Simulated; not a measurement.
## Electronic structure of B$_{2}$H$_{5}$NO (SMILES BB(N)O) in real space

The calculation's input:

```
crystal:
  periodic: [false, false, false]
  atoms:
    - { symbol: B, position_ang: [0.2701, 1.3145, -0.6135] }
    - { symbol: B, position_ang: [0.0111, -0.0071, 0.2959] }
    - { symbol: "N", position_ang: [0.7525, -1.2725, -0.0539] }
    - { symbol: O, position_ang: [-0.8024, 0.0417, 1.4511] }
    - { symbol: H, position_ang: [0.9543, 1.3336, -1.5708] }
    - { symbol: H, position_ang: [-0.3642, 2.3649, -0.3574] }
    - { symbol: H, position_ang: [0.4671, -1.6034, -0.9648] }
    - { symbol: H, position_ang: [0.5549, -1.9855, 0.6521] }
    - { symbol: H, position_ang: [-1.7548, -0.2325, 1.1442] }
basis:
  gaussian: { orbitals: def2-SVP }
hamiltonian:
  xc: pbe0
  dispersion: d4
relax:
  f_tol: 0.02
  max_steps: 40
scf:
  lower_state_search: "off"
output:
  orbitals: {}
```

Run with:

```sh
dft run input.yaml --threads 1 --pin off --max-ram 2048MiB --backend cpu --events-out ev --progress --plain --runs-dir out
```

The fields are those of the run's last geometry, not of the input's.

All numbers below come from RKS PBE0-D4/def2-SVP.

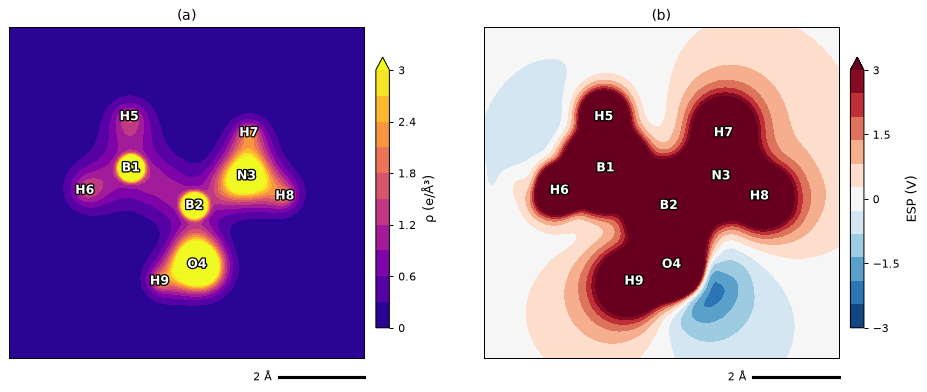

Figure 1. (a) electron density; (b) electrostatic potential on the plane of atoms B1, B2 and O4.

**What do the fields say about this system?**

Atoms in the plane: B, N, O and H.
B–O (1.38 Å): the density is about 2 e/Å³ at the midpoint.
B–N (1.41 Å): the density is about 1.9 e/Å³ at the midpoint.
B–B (1.72 Å): the density is about 1 e/Å³ at the midpoint.
O–H (0.96 Å): ρ at the midpoint is about 3.7 e/Å³.
N–H (1.01 Å): ρ is about 2.8 e/Å³ halfway.
In this plane, outside the dense part of the molecule, the potential is most negative (−2.1 V) near O4.

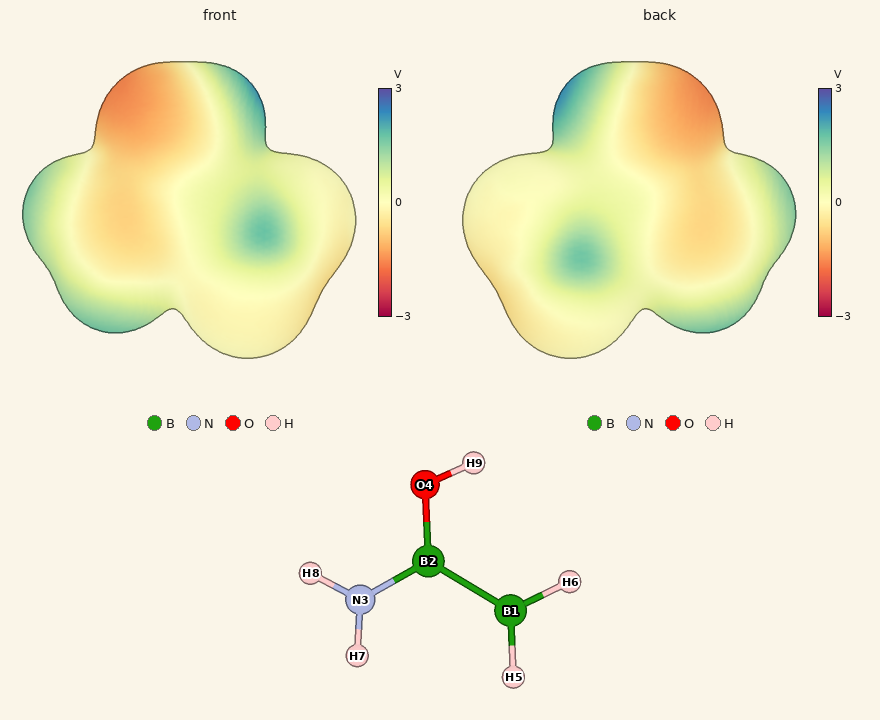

Figure 2. The molecular electrostatic potential painted on the density surface at 0.002 e/bohr³, seen from the front and from behind; red is negative and blue positive. The bare structure is drawn below in the same view.

**Describe the electrostatic potential map.**

The most negative region (about −1.5 V, or −35 kcal/mol for a unit charge) lies over O4, the most positive (about +2.2 V, or +51 kcal/mol for a unit charge) over H9. O4 is a likely acceptor of a hydrogen bond.

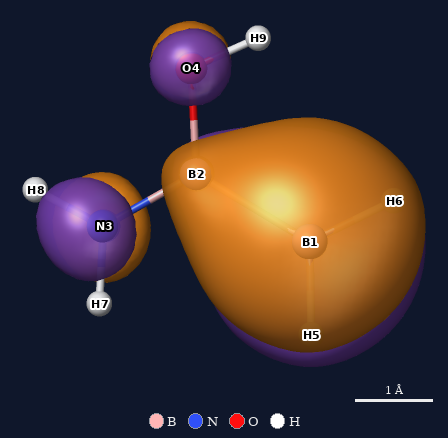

Figure 3. The LUMO at ±0.08 Å⁻³ᐟ² (orange and purple are the two phases), seen across its widest extent.

**Describe this orbital and give its energy.**

By Hirshfeld shares it lies mainly on B1 (about 60 %), B2 (about 15 %), H6 (about 5 %) and H5 (about 5 %). Its energy is −2.00 eV.

Time and hardware: the PBE0-D4/def2-SVP relaxation behind this (9 atoms in its input) took 38 s of wall time on one thread of Arm Neoverse N1, with a peak memory of 0.13 GiB. The host was shared with other jobs. The program was a development build.
